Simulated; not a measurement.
**BaCuAgS2 (built on the sites of a database entry of BaAg2S2): phonons and vibrational spectra**

Wanted: phonon frequencies of BaCuAgS2 (built on the sites of a database entry of BaAg2S2) and what follows from them.

Main program and level: unnamed code; DFT PBEsol, scalar-relativistic, plane waves, PAW.

The structure was built from a prototype and need not be the compound's stable phase.

### 1. The structure

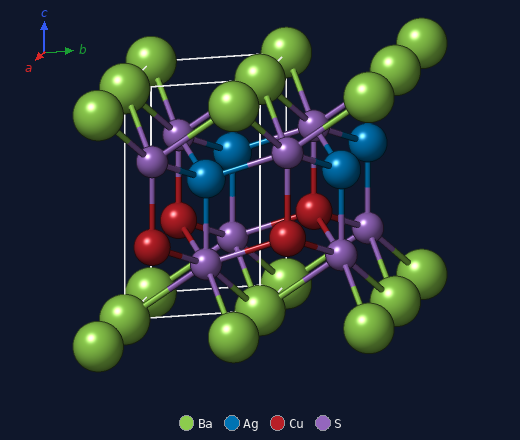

The starting structure, seen slightly off an axis (barium green, silver blue, copper red, sulfur purple). 2×2×1 cells are drawn. Bonds to atoms that aren't drawn are left out. Some periodic images of atoms are drawn too.

### 2. Rough relaxation

A rough relaxation comes first, because large forces or stress need no tight tolerances yet.

input.yaml reads:

```yaml
crystal:
  lattice:
    - [4.33755, 0.0, 0.0]
    - [-2.16878, 3.75643, 0.0]
    - [0.0, 0.0, 7.11454]
  atoms:
    - { symbol: Ba, position: [0.0, 0.0, 0.0] }
    - { symbol: Ag, position: [0.3333333333, 0.6666666667, 0.6225] }
    - { symbol: Cu, position: [0.6666666667, 0.3333333333, 0.3775] }
    - { symbol: S, position: [0.3333333333, 0.6666666667, 0.2529] }
    - { symbol: S, position: [0.6666666667, 0.3333333333, 0.7471] }
kpoints:
  mp_grid: { grid: [6, 6, 4] }
hamiltonian:
  xc: pbesol
scf:
  occupations: { method: gaussian, width: 0.1 }
output:
  forces: true
  stress: true
  eigenvalues: true
relax:
  adjacent_minimum: "off"
  f_tol: 0.05
  max_steps: 80
  cell: { stress_tol: 0.5 }
```

Launch:

```
dft run input.yaml --threads 8 --pin off --max-ram 14336MiB --backend cpu --events-out ev --progress --plain --runs-dir out
```

Numbers of over 12 decimals in the logs are rounded to 6 here.

The program printed:

```text
The last accepted step is kept in <dir> (removed where the run ends without a failure and the disk answers)
Engine: dft, aarch64-unknown-linux-gnu
Pseudopotentials: kind: paw
Pseudopotential: Ba, paw, valence charge 10, recommended cutoff 420 eV (normal), Ba.paw
Pseudopotential: Ag, paw, valence charge 19, recommended cutoff 420 eV (normal), Ag.paw
[...]
- [4.168569, 2.7742896855583146e-6, -3.129399785505401e-18]
    - [-2.084287, 3.610085, 4.370390849155769e-18]
    - [-5.132909318734783e-18, 5.313872936850086e-18, 7.045017]
  atoms:
    - { symbol: Ba, position: [0, 0, 0.000667379] }
    - { symbol: Ag, position: [0.333333, 0.666667, 0.625468] }
    - { symbol: Cu, position: [0.666667, 0.333333, 0.378531] }
    - { symbol: S, position: [0.333333, 0.666667, 0.269669] }
    - { symbol: S, position: [0.666667, 0.333333, 0.725665] }
[key lines of the parts left out:]
SCF converged after 6 iterations
Free energy (F): -21747.759437 eV
Fermi energy:    10.639451 eV
P = ⅓ Tr σ = 0.0980 GPa (0.980 kbar)
```

It took 8.6 s on 8 threads of Arm Neoverse V2, shared host; peak memory 0.57 GiB; 59 s of CPU time.

Step by step:

| step | energy less that of the first step (eV) | largest force component (eV/Å) | pressure (GPa) | volume (Å³) |
| --- | --- | --- | --- | --- |
| 1 | 0.0000 | 0.9254 | -4.77 | 115.92 |
| 2 | -0.2871 | 0.2208 | -0.64 | 107.23 |
| 3 | -0.2946 | 0.0971 | 0.39 | 105.55 |
| 4 | -0.2977 | 0.0321 | 0.09 | 106.02 |
| 5* | -0.2960 | 0.0320 | 0.10 | 106.02 |

Relaxation steps marked * repeat the geometry before them on a plane-wave basis chosen anew for their cell, so energy and pressure can jump there.

The run keeps the 6 symmetry operations that it works with, so distortions that break them were not tested.

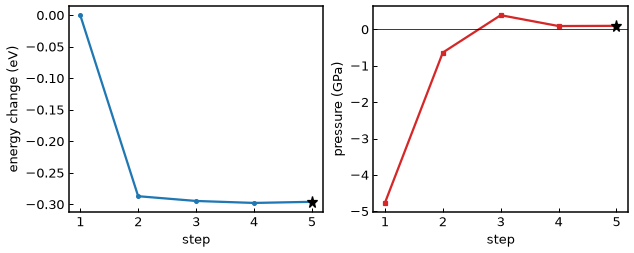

Energy and pressure along the relaxation. Stars mark steps on a basis chosen anew.

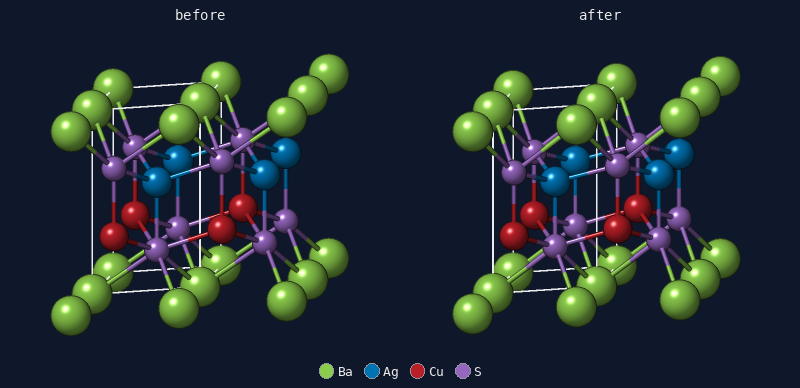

Before and after, at one scale. Bonds to atoms that aren't drawn are left out.

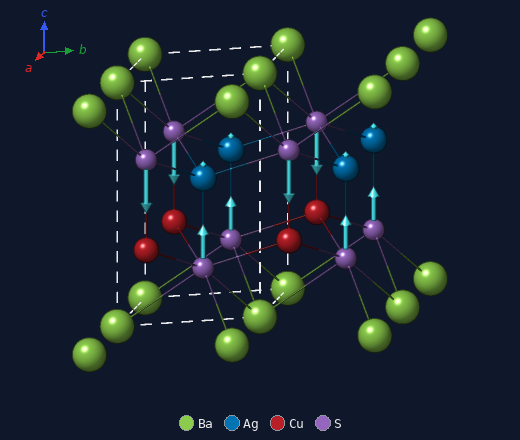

Displacements in the relaxation, exaggerated, measured against the changing cell; the longest in the cell stands for 0.15 Å. Bonds to atoms that aren't drawn are left out. 2×2×1 cells are drawn. Some periodic images of atoms are drawn too.

| conventional cell, symmetrised | before | after | change |
| --- | --- | --- | --- |
| a (Å) | 4.338 | 4.169 | -3.9 % |
| b (Å) | 4.338 | 4.169 | -3.9 % |
| c (Å) | 7.115 | 7.045 | -1.0 % |
| volume (Å³/atom) | 23.18 | 21.20 | -8.5 % |

The atoms that moved most (Å, as changes of fractional coordinates times the final cell):

| atom | dx | dy | dz | length |
| --- | --- | --- | --- | --- |
| S5 | 0.000 | 0.000 | -0.151 | 0.151 |
| S4 | 0.000 | 0.000 | 0.118 | 0.118 |
| Ag2 | 0.000 | 0.000 | 0.021 | 0.021 |
| Cu3 | 0.000 | 0.000 | 0.007 | 0.007 |

This step gave:

| Quantity | Value |
| --- | --- |
| pressure | 0.09800 GPa |
| gap on the k-mesh | 0.8103 eV |
| volume per atom | 21.20 Å³ |
| direct gap on mesh | 0.8103 eV |

In this step the volume went from 23.18 to 21.20 Å³/atom.

### 3. Relaxation

Harmonic phonons are second derivatives at a point where the forces vanish, and they are wanted at zero stress, so atoms and cell are relaxed first.

input.yaml reads:

```yaml
crystal:
  lattice:
    - [4.1685691641, 2.7743e-06, 0.0]
    - [-2.0842869846, 3.6100854064, 0.0]
    - [0.0, 0.0, 7.0450167515]
  atoms:
    - { symbol: Ba, position: [0.0, 0.0, 0.0006673785] }
    - { symbol: Ag, position: [0.3333333333, 0.6666666667, 0.6254675798] }
    - { symbol: Cu, position: [0.6666666667, 0.3333333333, 0.3785310082] }
    - { symbol: S, position: [0.3333333333, 0.6666666667, 0.2696689951] }
    - { symbol: S, position: [0.6666666667, 0.3333333333, 0.7256650384] }
kpoints:
  mp_grid: { grid: [6, 6, 4] }
hamiltonian:
  xc: pbesol
scf:
  occupations: { method: gaussian, width: 0.02 }
output:
  forces: true
  stress: true
  eigenvalues: true
  write_density: true
  write_potential: true
  elf: true
  volumetric_format: npy
relax:
  adjacent_minimum: "off"
  f_tol: 0.005
  max_steps: 80
  cell: { stress_tol: 0.05 }
```

The program printed:

```text
[...]
Crystal: 5 atoms, lattice volume = 106.020 Å³
Basis set: ecut = 420 eV, 2045 PW (Γ), exchange–correlation on 60×60×96 points (8 copies of the dense FFT grid, shifted against one another)
Bands: 36, of which v1, the nominal top of the filled ones, is band 30 counted from 1 (29 counted from 0)
Symmetry: 6 space group operations
[...]
k-points: 24 of 144 (time reversal used)
[...]
SCF iter   1: F=—  HF=-21747.781749 eV  |F-HF|=—  |Δ(HF+E_count)|=         —  Δρ=8.74e-3  dr2=8.08e-2  ethr=1.77e-3  ⟨swp⟩=7.4  Hψ=4204  notcnv=0
[...]
SCF iter   9: F=-21747.759437 eV  HF=-21747.759437 eV  |F-HF|=1.49e-8  |Δ(HF+E_count)|=   9.64e-8  Δρ=5.85e-6  dr2=3.75e-8  ethr=1.67e-10  ⟨swp⟩=14.9  Hψ=7280  notcnv=0
SCF 1 converged in 9 iterations: F = -21747.759437 eV  dr2 = 3.75e-8
[...]
relax step   1: F+E_penalty+E_count = -21747.75943733 eV  Δ(F+E_penalty+E_count) = +0.000e0 eV  max|allowed force component| = 3.198e-2 eV/Å  Δτ_max = 0.0000 Å  P = +0.098 GPa  Ω = 106.020 Å³  (9 SCF iters, dr2 threshold 1.00e-7 eV, accepted)
Crystal: 5 atoms, lattice volume = 106.193 Å³
[...]
SCF iter   6: F=-21747.759637 eV  HF=-21747.759637 eV  |F-HF|=7.72e-9  |Δ(HF+E_count)|=   9.15e-8  Δρ=4.51e-6  dr2=2.64e-8  ethr=1.07e-10  ⟨swp⟩=8.2  Hψ=6430  notcnv=0
SCF 2 converged in 6 iterations: F = -21747.759637 eV  dr2 = 2.64e-8
relax step   2: F+E_penalty+E_count = -21747.75963727 eV  Δ(F+E_penalty+E_count) = -1.999e-4 eV  max|allowed force component| = 2.893e-2 eV/Å  Δτ_max = 0.0040 Å  P = -0.011 GPa  Ω = 106.193 Å³  energy of the carried Pulay correction = -2.863e-5 eV  (6 SCF iters, dr2 threshold 6.39e-8 eV, accepted)
Crystal: 5 atoms, lattice volume = 106.210 Å³
[...]
SCF iter   6: F=-21747.759748 eV  HF=-21747.759748 eV  |F-HF|=3.17e-9  |Δ(HF+E_count)|=   3.78e-9  Δρ=3.49e-6  dr2=1.49e-8  ethr=8.72e-11  ⟨swp⟩=8.8  Hψ=5594  notcnv=0
SCF 3 converged in 6 iterations: F = -21747.759748 eV  dr2 = 1.49e-8
relax step   3: F+E_penalty+E_count = -21747.75974849 eV  Δ(F+E_penalty+E_count) = -1.112e-4 eV  max|allowed force component| = 8.391e-3 eV/Å  Δτ_max = 0.0067 Å  P = -0.027 GPa  Ω = 106.210 Å³  energy of the carried Pulay correction = -3.136e-5 eV  (6 SCF iters, dr2 threshold 5.23e-8 eV, accepted)
[...]
relax step   4: F+E_penalty+E_count = -21747.75976449 eV  Δ(F+E_penalty+E_count) = -1.599e-5 eV  max|allowed force component| = 1.355e-3 eV/Å  Δτ_max = 0.0011 Å  P = -0.011 GPa  Ω = 106.189 Å³  energy of the carried Pulay correction = -2.797e-5 eV  (6 SCF iters, dr2 threshold 4.40e-9 eV, accepted)
[...]
SCF iter   1: F=—  HF=-21747.759792 eV  |F-HF|=—  |Δ(HF+E_count)|=         —  Δρ=4.79e-5  dr2=5.47e-8  ethr=8.43e-7  ⟨swp⟩=3.3  Hψ=6374  notcnv=0
eigensolver tolerance schedule: the retry pair's looser diagonalisation over-reported the residual by 9238.72 of it (diagonalisation noise at an unbounded share of the residual, at the tolerance the schedule requests for it); recorded, not acted on — ethr = c·dr2/N_el stays at c = 1.0e-1
[...]
SCF iter   2: F=—  HF=-21747.759789 eV  |F-HF|=—  |Δ(HF+E_count)|=   3.07e-6  Δρ=2.43e-5  dr2=1.75e-8  ethr=9.12e-11  ⟨swp⟩=4.0  Hψ=2220  notcnv=0
[...]
SCF iter   7: F=-21747.759792 eV  HF=-21747.759792 eV  |F-HF|=3.64e-12  |Δ(HF+E_count)|=  4.73e-11  Δρ=5.64e-8  dr2=2.74e-12  ethr=1.00e-12  ⟨swp⟩=6.8  Hψ=4057  notcnv=0
SCF 5 converged in 7 iterations: F = -21747.759792 eV  dr2 = 2.74e-12
relax step   5: F+E_penalty+E_count = -21747.75979239 eV  Δ(F+E_penalty+E_count) = -2.791e-5 eV  max|allowed force component| = 1.350e-3 eV/Å  Δτ_max = 0.0000 Å  P = -0.011 GPa  Ω = 106.189 Å³  stress off target by 1.31e-2 GPa  SCF on the basis re-selected at this cell (its energy is not comparable with the rows above)  (7 SCF iters)
basis re-selected at this cell: Δ(F+E_penalty+E_count) = -2.791e-5 eV, ΔP = -0.000 GPa vs the last step (what re-selecting the basis moved, of the pressure what is left beyond the Pulay correction that the steps carried, after the strain that the cell walked since its last selection, with what the two solves' SCF thresholds leave and, on support functions, any second-order correction that the steps lacked; it is no m [...]
SCF converged after 7 iterations
Free energy (F): -21747.759792 eV
[...]
Internal energy: -21747.759792 eV  (E = F + TS)
E sigma→0 (E₀):  -21747.759792 eV
Fermi energy:    10.614210 eV
[...]
--- Forces (eV/Å), atoms counted from 1 ---
  atom   1  Ba    -0.00000000    -0.00000000     0.00068027
  atom   2  Ag     0.00000000     0.00000000     0.00025084
  atom   3  Cu    -0.00000000    -0.00000000    -0.00068103
  atom   4  S      0.00000000     0.00000000     0.00110045
  atom   5  S     -0.00000000    -0.00000000    -0.00135029
  max |Σ_I F_I| component: 2.35e-7 eV/Å
--- Stress (GPa, compression-positive) ---
       -0.013090      -0.000000      -0.000000
       -0.000000      -0.013090      -0.000000
       -0.000000      -0.000000      -0.006483
  P = ⅓ Tr σ = -0.0109 GPa (-0.109 kbar)
--- Band table (eV; the first three rows and the last of 24) ---
  k-point 0: bands = [... 26 lower, 9.5347, 10.0510, 10.2122, 10.2122, 11.0158, 12.4022, 12.6659, 13.6998, ... 2 higher]
  k-point 1: bands = [... 26 lower, 9.5839, 9.7856, 10.0605, 10.0605, 11.6426, 12.1840, 12.9397, 13.7027, ... 2 higher]
  k-point 2: bands = [... 26 lower, 9.6899, 9.6899, 9.8597, 9.8597, 11.8206, 12.5226, 13.2123, 13.6523, ... 2 higher]
  k-point 23: bands = [... 26 lower, 8.6892, 9.0469, 9.0847, 9.4038, 13.2283, 13.2616, 14.6786, 14.7024, ... 2 higher]
--- Relaxed structure (4 steps of the walk, 4 accepted, 1 SCFs on fresh bases) ---
[...]
cell:  # Å, volume = 106.1893 Å³
    - [4.173526, 2.7775620773730404e-6, 0]
    - [-2.086766, 3.614379, 0]
    - [1.0709442069431726e-19, 0, 7.039533]
  atoms:
    - { symbol: Ba, position: [0, 0, 0.000981481] }
    - { symbol: Ag, position: [0.333333, 0.666667, 0.627035] }
    - { symbol: Cu, position: [0.666667, 0.333333, 0.377506] }
    - { symbol: S, position: [0.333333, 0.666667, 0.269569] }
    - { symbol: S, position: [0.666667, 0.333333, 0.724909] }
```

It took 7.7 s on 8 threads; peak memory 0.57 GiB; 53 s of CPU time.

Relaxation path:

| step | energy less that of the first step (eV) | largest force component (eV/Å) | pressure (GPa) | volume (Å³) |
| --- | --- | --- | --- | --- |
| 1 | 0.0000 | 0.0320 | 0.10 | 106.02 |
| 2 | -0.0002 | 0.0289 | -0.01 | 106.19 |
| 3 | -0.0003 | 0.0084 | -0.03 | 106.21 |
| 4 | -0.0003 | 0.0014 | -0.01 | 106.19 |
| 5* | -0.0004 | 0.0014 | -0.01 | 106.19 |

Relaxation steps marked * repeat the geometry before them on a plane-wave basis chosen anew for their cell, so energy and pressure can jump there.

The run keeps the 6 symmetry operations that it works with, so distortions that break them were not tested.

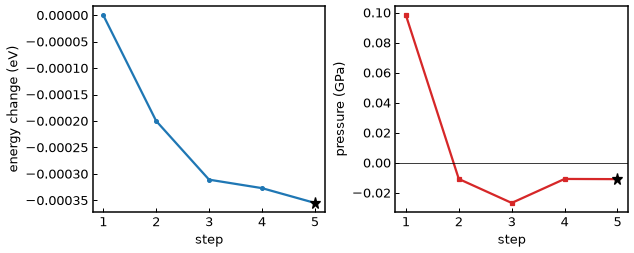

Energy and pressure along the relaxation. Stars mark steps on a basis chosen anew.

| conventional cell, symmetrised | before | after | change |
| --- | --- | --- | --- |
| a (Å) | 4.169 | 4.174 | +0.1 % |
| b (Å) | 4.169 | 4.174 | +0.1 % |
| c (Å) | 7.045 | 7.040 | -0.1 % |
| volume (Å³/atom) | 21.20 | 21.24 | +0.2 % |

The atoms that moved most (Å, as changes of fractional coordinates times the final cell):

| atom | dx | dy | dz | length |
| --- | --- | --- | --- | --- |
| Ag2 | 0.000 | 0.000 | 0.011 | 0.011 |
| Cu3 | 0.000 | 0.000 | -0.007 | 0.007 |
| S5 | 0.000 | 0.000 | -0.005 | 0.005 |

The relaxed structure:

```cif
data_structure
_symmetry_space_group_name_H-M 'P 1'
_symmetry_Int_Tables_number 1
_cell_length_a 4.1735
_cell_length_b 4.1735
_cell_length_c 7.0395
_cell_angle_alpha 90.000
_cell_angle_beta 90.000
_cell_angle_gamma 120.000
_cell_volume 106.19
loop_
_atom_site_label
_atom_site_type_symbol
_atom_site_fract_x
_atom_site_fract_y
_atom_site_fract_z
_atom_site_occupancy
Ba1 Ba 0.00000 0.00000 0.00098 1
Ag2 Ag 0.33333 0.66667 0.62704 1
Cu3 Cu 0.66667 0.33333 0.37751 1
S4 S 0.33333 0.66667 0.26957 1
S5 S 0.66667 0.33333 0.72491 1
```

This step gave:

```yaml
pressure: -0.01089 GPa
gap_on_the_k_mesh: 0.8036 eV
volume_per_atom: 21.24 Å³
direct_gap_on_mesh: 0.8036 eV
```

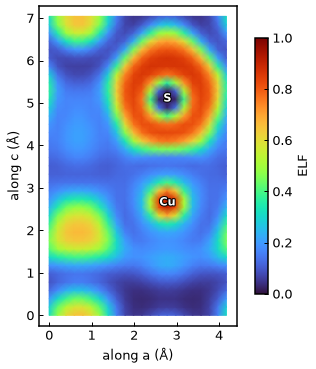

ELF in the ac plane at fractional y = 0.333, with atoms of Cu and S within 0.2 Å of it. It is the smooth field of the valence electrons, not physical close to the nuclei.

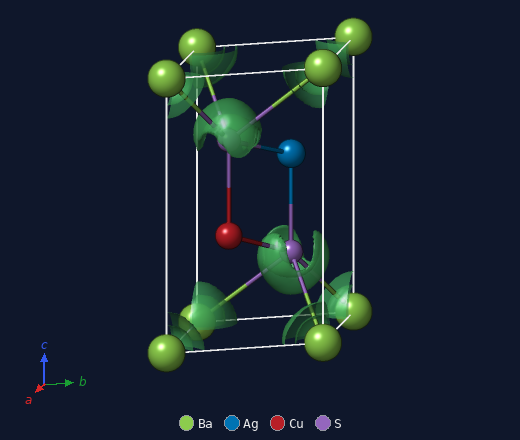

Surface of ELF = 0.84. Bonds to atoms that aren't drawn are left out.

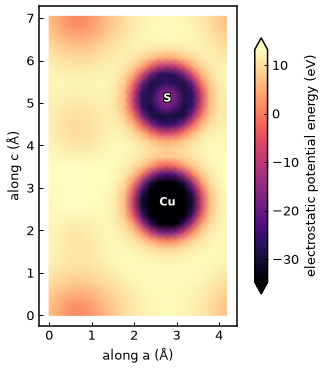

Electrostatic potential energy in the ac plane at fractional y = 0.333, with atoms of Cu and S within 0.2 Å of it. With pseudopotentials it is smooth inside the atoms' cores, unlike the true potential.

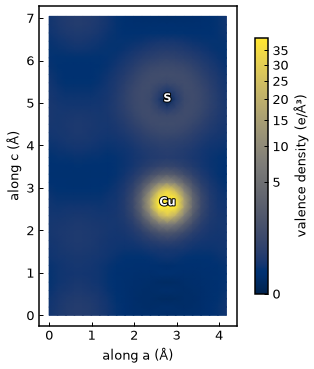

Valence density in the ac plane at fractional y = 0.333, with atoms of Cu and S within 0.2 Å of it. It is the smooth field of the valence electrons, not physical close to the nuclei. The colour scale is stretched toward low values.

In this step the volume went from 21.20 to 21.24 Å³/atom.

### 4. Relaxing to small forces for the phonons

Phonons need a cell at rest on their own settings, so the relaxation is repeated with tight tolerances on forces and stress on the k mesh and occupations of the first response run.

input.yaml reads:

```yaml
crystal:
  lattice:
    - [4.1735264782, 2.7776e-06, 0.0]
    - [-2.0867656446, 3.6143785647, 0.0]
    - [0.0, 0.0, 7.0395325912]
  atoms:
    - { symbol: Ba, position: [0.0, 0.0, 0.0009814811] }
    - { symbol: Ag, position: [0.3333333333, 0.6666666667, 0.6270352365] }
    - { symbol: Cu, position: [0.6666666667, 0.3333333333, 0.3775061647] }
    - { symbol: S, position: [0.3333333333, 0.6666666667, 0.2695686128] }
    - { symbol: S, position: [0.6666666667, 0.3333333333, 0.7249085049] }
kpoints:
  mp_grid: { grid: [6, 6, 4] }
hamiltonian:
  xc: pbesol
scf:
  occupations: { method: fixed }
output:
  forces: true
  stress: true
  eigenvalues: true
relax:
  adjacent_minimum: "off"
  f_tol: 0.001
  max_steps: 60
  cell: { stress_tol: 0.01 }
```

The program printed:

```text
[...]
Crystal: 5 atoms, lattice volume = 106.189 Å³
Basis set: ecut = 420 eV, 2045 PW (Γ), exchange–correlation on 60×60×96 points (8 copies of the dense FFT grid, shifted against one another)
Bands: 36, of which v1, the nominal top of the filled ones, is band 30 counted from 1 (29 counted from 0)
Symmetry: 6 space group operations
[...]
k-points: 24 of 144 (time reversal used)
[...]
cell:  # Å, volume = 106.1761 Å³
    - [4.173284, 2.7774545609290075e-6, 0]
    - [-2.086644, 3.614168, 0]
    - [0, 0, 7.039473]
  atoms:
    - { symbol: Ba, position: [0, 0, 0.00100255] }
    - { symbol: Ag, position: [0.333333, 0.666667, 0.627032] }
    - { symbol: Cu, position: [0.666667, 0.333333, 0.377496] }
    - { symbol: S, position: [0.333333, 0.666667, 0.269575] }
    - { symbol: S, position: [0.666667, 0.333333, 0.724894] }
[key lines of the parts left out:]
SCF converged after 7 iterations
Free energy (F): -21747.759793 eV
Fermi energy:    10.214383 eV
P = ⅓ Tr σ = -0.0024 GPa (-0.024 kbar)
```

It took 4.6 s on 8 threads; peak memory 0.55 GiB.

Little changed from the start: no atom moved by 0.005 Å and no cell edge by 0.1 %.

This step gave:

```yaml
pressure: -0.002397 GPa
gap_on_the_k_mesh: 0.8037 eV
direct_gap_on_mesh: 0.8037 eV
```

The largest force component left is 0.86 meV/Å and the pressure is -0.002 GPa, within the tolerances set. The cell now holds 21.24 Å³/atom.

(Part 1 of 3 ends here.)

[Logs are printed without paths, hosts, clocks, repeated set-up lines and the standing remarks that a program may print on its own settings, such as how far it seeks lower states.]

[Hosts, paths, dates, database ids (printed as entryN), source tags and the programs' standing remarks are cut or masked in the printed files.]
